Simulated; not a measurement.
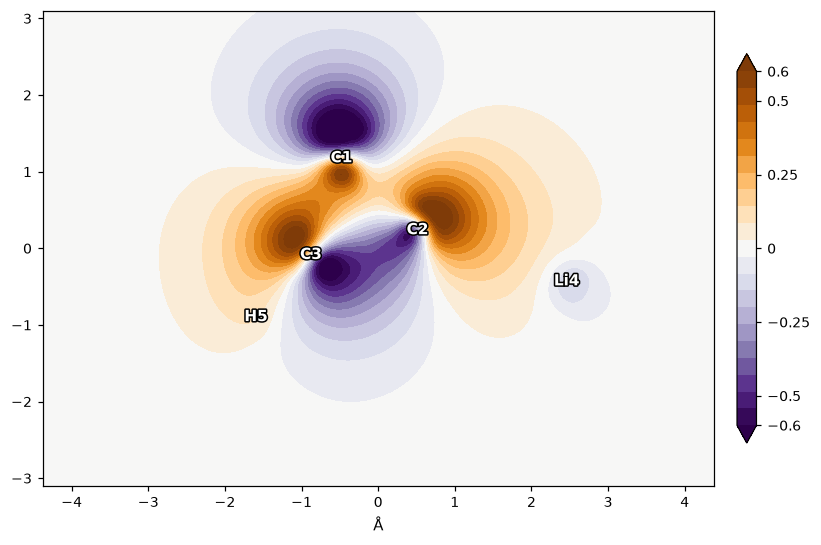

Figure. C3HLi (SMILES [Li][c]1[c][cH+]1) (charge +1, doublet). The HOMO (α) on the molecular plane (values in Å⁻³ᐟ²; the overall sign is arbitrary).

Geometry: B3LYP-D4/def2-TZVP.

All numbers below come from an electronic-structure code, isolated molecule in a Gaussian basis; Kohn-Sham density functional theory, functional PBE0.

Input

```
crystal:
  periodic: [false, false, false]
  atoms:
    - {symbol: C, position_ang: [0.881727, -0.076105, 0.957447]}
    - {symbol: C, position_ang: [-0.220412, -0.584428, 0.329895]}
    - {symbol: C, position_ang: [0.943995, -0.133160, -0.363527]}
    - {symbol: Li, position_ang: [-2.110445, -1.394681, 0.225477]}
    - {symbol: H, position_ang: [1.391395, -0.004536, -1.337782]}
basis:
  gaussian: {orbitals: def2-TZVPD}
total_charge: 1
magnetization: {spin_polarized: true, initial_magnetization: 1}
hamiltonian: {xc: pbe0}
output: {forces: true, orbitals: {seedname: orbitals}}
```

Run with:

```sh
dft run input.yaml --threads 2 --pin off --max-ram 4350MiB --events-out events.jsonl --progress --plain --runs-dir runs
```

What is the character of this orbital?

It lies mainly on C1 (about 40 %), C2 (about 30 %) and C3 (about 25 %); it is symmetric in the molecular plane (an in-plane orbital: σ, lone-pair or in-plane π type). Its energy is −13.12 eV.

Timing: the run behind this (5 atoms in its input) needed 5.4 s of wall time on 2 threads of Arm Neoverse N1. The host was shared, and the program was a development build.
